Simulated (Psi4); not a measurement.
**CuH4P (Cu(PH3)H), step by step**

Aim: a geometry optimisation (TPSS-D3(BJ)/6-31G**), then the harmonic vibrations of CuH4P (Cu(PH3)H). 

The results are computed with Psi4 1.11.

### 1 Starting point

The species is CuH4P (6 atoms), typed as a singlet with charge 0. As SMILES, `[H][Cu]<-[PH3]`. Geometry: a GFN2-xTB relaxation, a rough one for these elements and not checked as a minimum. The run starts from this shape.

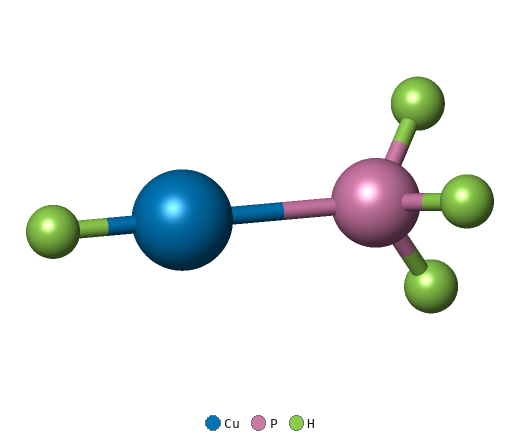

The structure, seen from a chosen angle (copper blue, phosphorus pink, hydrogen green).

### 2 A geometry optimisation at TPSS-D3(BJ)/6-31G(d,p) (density fitting, Cartesian functions) (run 1)

The input, input.dat:

```
memory 1600 MB

molecule geom {
  0 1
  Cu     0.002430     0.011570    -1.604250
  P      0.002060     0.001380     0.629190
  H      0.764920    -0.902690     1.347910
  H     -1.158390    -0.223770     1.349940
  H      0.391290     1.101950     1.370540
  H     -0.002310     0.011560    -3.093330
  symmetry c1
}

set basis 6-31G**
set geom_maxiter 60

energy_value, wavefunction = optimize('tpss-d3bj', return_wfn=True)
```

Command:

```bash
psi4 -n 1 input.dat output.dat
```

output.dat:

```text
Psi4 1.11 release

gradient() will perform analytic gradient computation.

   => Loading Basis Set <=

    Name: 6-31G**
    Role: ORBITAL
    Keyword: BASIS

   => TPSS-D3(BJ): Empirical Dispersion <=

        s6 =       1.000000
        s8 =       1.943500
        a1 =       0.453500
        a2 =       4.475200

         ---------------------------------------------------------
                                   SCF
                              RKS Reference
                        1 Threads,   1525 MiB Core
         ---------------------------------------------------------

  ==> Geometry <==

    Molecular point group: c1
    Full point group: C1

    Geometry (in Angstrom), charge = 0, multiplicity = 1:

[... 157 lines left out ...]
   @DF-RKS iter  13: -1983.98181708876791   -5.34328e-11   1.99362e-08 DIIS
[... 347 lines left out ...]
  Energy and wave function converged.
[... 277 lines left out ...]
  @DF-RKS Final Energy: -1983.98974907620095
[... 269 lines left out ...]
    One-Electron Energy =               -3072.7534665931993914
[... 266 lines left out ...]
    DFT Exchange-Correlation Energy =     -91.9717042800113802
[... 249 lines left out ...]
    Total Energy =                      -1983.9899753871743542
[... 263 lines left out ...]
 Dipole Z            :         -4.1715561            5.7875449            1.6159889
[... 366 lines left out ...]
	  Convergence Criteria     1.00e-06 *    3.00e-04 *             o    1.20e-03 *             o
[... 4 lines left out ...]
Next Geometry in Ang
	Fragment 1 (Ang)

	   Cu   0.0010210059   0.0053374866  -0.7192892895
	    P  -0.0012546426  -0.0089151027   1.3339954540
	    H   0.7919259050  -0.9465222482   2.0444961287
	    H  -1.2068442669  -0.2407471794   2.0451607152
	    H   0.4037507789   1.1377240461   2.0652084359
	    H  -0.0064221069   0.0013708139  -2.2425656179

    Final optimized geometry and variables:
    Molecular point group: c1
    Full point group: C1

    Geometry (in Angstrom), charge = 0, multiplicity = 1:

    CU           0.000922837730     0.005194523428    -0.719254465349
    P           -0.001307516379    -0.008993443227     1.334017413177
    H            0.791956698057    -0.946523833391     2.044519374783
    H           -1.206861703798    -0.240734487982     2.045268848943
    H            0.403770218647     1.137761564949     2.064996869588
    H           -0.006303860915     0.001543492617    -2.242542214700

    Psi4 run time: 0:00:51.82

[set-up sections that repeat, and orbital energies of the middle runs, are left out above]
```

Standard output:

```text
Optimizer: Optimization complete!
```

Run time: 53 s. Hardware: 1 thread of Intel Xeon 6975P-C (Granite Rapids), shared host; peak memory 0.91 GiB.

Steps, from the record of the run:

```csv
step,energy from the first frame kept (eV),largest force (eV/Å)
0,0.0000,2.1984
1,-0.1701,1.1764
2,-0.2158,0.2567
3,-0.2210,0.1847
4,-0.2218,0.0993
5,-0.2220,0.0558
6,-0.2221,0.0169
7,-0.2221,0.0014
```

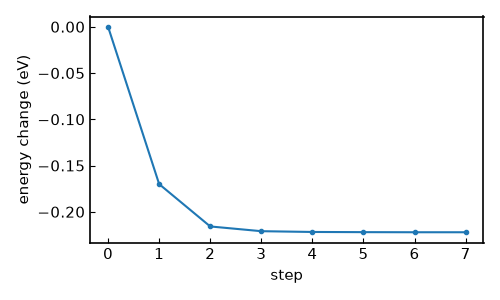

Energy along the run.

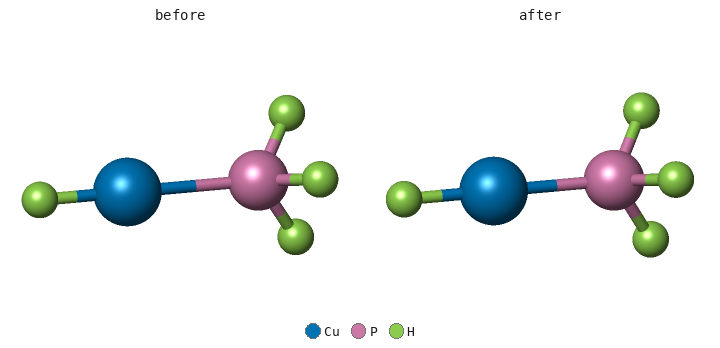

Before and after, at one scale.

After the run. Bond lengths: Cu1–P2 2.053 Å, P2–H3 1.419 Å, P2–H4 1.419 Å, P2–H5 1.419 Å, Cu1–H6 1.523 Å. Angles: Cu1–P2–H3 120.3°, Cu1–P2–H4 120.2°, Cu1–P2–H5 120.6°, P2–Cu1–H6 179.4°, H3–P2–H4 96.7°, H3–P2–H5 96.7°, H4–P2–H5 96.7°.

### 3 The harmonic vibrations at TPSS-D3(BJ)/6-31G(d,p) (density fitting, Cartesian functions) (run 2)

The input, job.py:

```python
import psi4

psi4.set_memory(1600000000)
psi4.set_num_threads(1)
psi4.set_output_file('cuh4p.out', False)

m = psi4.geometry("""
0 1
Cu
P 1 2.053322
H 2 1.418818 1 120.31254
H 2 1.418782 3 96.66721 1 130.9481
H 2 1.418966 4 96.68 3 -97.5692
H 1 1.52331 4 155.6763 2 178.87779
""")

psi4.set_options({
    'basis': '6-31G**',
    'reference': 'rks',
    't': 298.15,
    'rotational_symmetry_number': 3,
})

e_tot = psi4.frequencies("tpss-d3bj", molecule=m)
print(f'total energy {e_tot:.8f} hartree = {e_tot * 27.211386:.5f} eV')
for k in ('ZPVE', 'ENTHALPY', 'GIBBS FREE ENERGY'):
    print(f'{k}: {psi4.variable(k):.8f} Eh')
```

Command:

```bash
python job.py
```

cuh4p.out:

```text
Psi4 1.11 release

         ----------------------------------------------------------
                                   FINDIF
         ----------------------------------------------------------

  Using finite-differences of gradients to determine vibrational frequencies and
  normal modes. Resulting frequencies are only valid at stationary points.
    Generating geometries for use with 3-point formula.
    Displacement size will be 5.00e-03.
    Number of atoms is 6.
    Number of irreps is 1.
    Number of SALCs is 15.
    Translations projected? 1. Rotations projected? 0.
    Index of SALCs per irrep:
      1 :  0  1  2  3  4  5  6  7  8  9  10  11  12  13  14
    Number of SALCs per irrep:
      Irrep 1: 15
    Number of geometries (including reference) is 31.
    Number of displacements per irrep:
      Irrep 1: 30
 31 displacements needed ...

[... 465 lines left out ...]
   @DF-RKS iter  12: -1983.98997960895645   -8.95852e-11   1.53111e-07 DIIS
[... 683 lines left out ...]
    Weights Tolerance      =       1.00E-15
[... 709 lines left out ...]
   @DF-RKS iter  13: -1983.98997877843749   -3.84262e-11   2.52258e-08 DIIS
[... 760 lines left out ...]
    Weights Tolerance      =       1.00E-15
[... 649 lines left out ...]
   @DF-RKS iter  14: -1983.98997785592314   -2.95586e-12   7.12434e-09 DIIS
[... 784 lines left out ...]
                           Total Energy        Delta E     RMS |[F,P]|
[... 613 lines left out ...]
  Energy and wave function converged.
[... 812 lines left out ...]
    Translational S                         39.656 [cal/(mol K)]      165.920 [J/(mol K)]       0.06319551 [mEh/K] (mol. weight = 97.9347 [u], P = 101325.00 [Pa])
[... 49 lines left out ...]
  Gibbs free energy, G = H - T * S
    Electronic contrib to G beyond E_e       0.000 [kcal/mol]        0.000 [kJ/mol]       0.00000000 [Eh]
    Translational contrib to G             -10.342 [kcal/mol]      -43.272 [kJ/mol]      -0.01648128 [Eh]
    Rotational contrib to G                 -5.138 [kcal/mol]      -21.498 [kJ/mol]      -0.00818828 [Eh]
    Vibrational contrib to G                19.662 [kcal/mol]       82.267 [kJ/mol]       0.03133388 [Eh]
  Correction G                               4.182 [kcal/mol]       17.497 [kJ/mol]       0.00666432 [Eh]
  Total G, Gibbs energy at  298.15 [K]                                                -1983.98331530 [Eh]
  *** Absolute Gibbs energy, not a free energy of formation ***

[set-up sections that repeat, and orbital energies of the middle runs, are left out above]
```

Standard output:

```text
Warning: thermodynamics relations excluded imaginary frequencies: ['119.2583i' '110.0615i']
Warning: used thermodynamics relations inappropriate for low-frequency modes: ['417.3153' '573.6489' '578.4697']
total energy -1983.98997963 hartree = -53987.11716 eV
ZPVE: 0.03160639 Eh
ENTHALPY: -1983.95387141 Eh
GIBBS FREE ENERGY: -1983.98331530 Eh
```

Run time: 4.3 min. Hardware: 1 thread of Intel Xeon 6975P-C (Granite Rapids), shared host; peak memory 0.94 GiB.

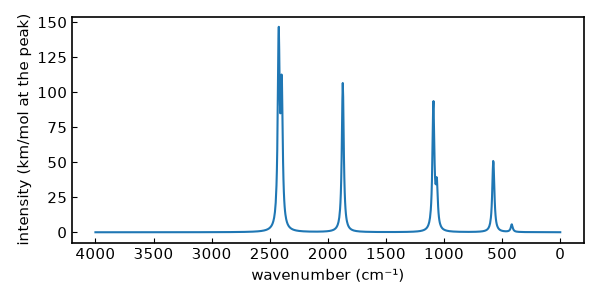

Harmonic infrared spectrum, unscaled, lines broadened by 10 cm⁻¹.

### 4 Summary of results

```
                                               quantity                  value
    run 1, TPSS-D3(BJ)/6-31G**: total energy at the end         -1983.98998 Eh
              run 1, TPSS-D3(BJ)/6-31G**: dipole moment                 4.11 D
                run 1, TPSS-D3(BJ)/6-31G**: HOMO energy               -4.20 eV
                run 1, TPSS-D3(BJ)/6-31G**: LUMO energy               -1.27 eV
              run 1, TPSS-D3(BJ)/6-31G**: HOMO–LUMO gap                2.93 eV
          run 1, TPSS-D3(BJ)/6-31G**: dispersion energy          -12.95 kJ/mol
 run 2, TPSS-D3(BJ)/6-31G**: lowest harmonic wavenumber  119i cm⁻¹ (imaginary)
run 2, TPSS-D3(BJ)/6-31G**: highest harmonic wavenumber              2423 cm⁻¹
```

The optimisation (run 1, TPSS-D3(BJ)/6-31G**) took 8 steps and changed the energy by -0.222 eV. 2 modes are imaginary (lowest 119i cm⁻¹): a higher-order saddle point.
